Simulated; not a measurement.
In doubt: masses and optical values from hybrid runs of this build are listed as unsure (in some of the runs), which bears on the screening that GW takes from such a start.

Consider H6PbCI3N (CH3NH3PbI3).

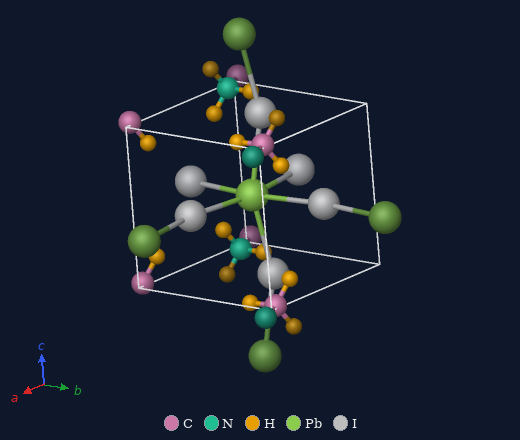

The structure (carbon pink, nitrogen teal, hydrogen orange, lead green, iodine light grey). Some periodic images of atoms are drawn too.

The structure was built from a prototype and need not be the compound's stable phase.

```
C N H Pb I
1.0
     6.20116    0.02149    0.00323
     0.02149    6.27099   -0.00287
     0.00323   -0.00287    6.10904
C N H Pb I
1 1 6 1 3
Direct
  0.91121 0.95767 0.99970
  0.12635 0.05795 0.00027
  0.93240 0.78361 0.99837
  0.21622 0.01515 0.86178
  0.82341 0.00907 0.85251
  0.11895 0.22377 0.00125
  0.82335 0.00725 0.14777
  0.21601 0.01389 0.13819
  0.48848 0.48611 0.49993
  0.42224 0.54296 0.99997
  0.43835 0.98405 0.50015
  0.97355 0.41777 0.49982
```

The structure was relaxed with PBEsol-D3(BJ). The runs that relaxed it are not among those shown. Spin-orbit coupling is left out unless a run names it. PAW set soft_2, made with PBE.

Gaps computed with an electronic-structure code without a self-energy: HSE06 2.27 eV.

Question: Estimate the G0W0@HSE06 gap with 4×4×4 mesh, 371 empty bands, screening to 78 eV, default PAW files.

About 2.70 eV: on its mesh the run moves the gap from 2.21 eV by +0.50 eV. Bands and cutoff are finite, so the gap is not at the basis limit. The miss can reach some tenths of an eV and take either sign; the mesh is an error of its own. Where an edge is built on 6p states of lead, bismuth or thallium, scalar-relativistic gaps usually stand too wide, by a few tenths to over one eV. The many-body steps are scalar-relativistic: spin-orbit coupling is not in them.

Wall times of the underlying runs (HSE06, H6PbCI3N, 12 atoms, cutoff 420 eV), all on 1 × NVIDIA H100 80GB HBM3 (shared by up to 6 runs) with 3 threads of AMD EPYC 7R13 (Zen 3), shared host:

| run | k-mesh | empty bands | screening cutoff | frequencies | wall time |
| --- | --- | --- | --- | --- | --- |
| SCF and bands | 2×2×2 | – | – | – | 19 s |
| G0W0 | 4×4×4 | 371 | 78 eV | contour deformation | 6.8 min |

[Paths, hosts, dates, memory and timing lines, banners, echoed tables and standing remarks are left out of the program output.]

[Logs are printed without paths, hosts, clocks, repeated set-up lines and the standing remarks that a program may print on its own settings, such as how far it seeks lower states.]

[Runs of the session that timed out or met a known fault of the program may be left out.]

[Cells called generated may have been cut or substituted from an entry of the Crystallography Open Database or the Materials Project.]

[Hosts, paths, dates, database ids (printed as entryN), source tags and the programs' standing remarks are cut or masked in the printed files.]
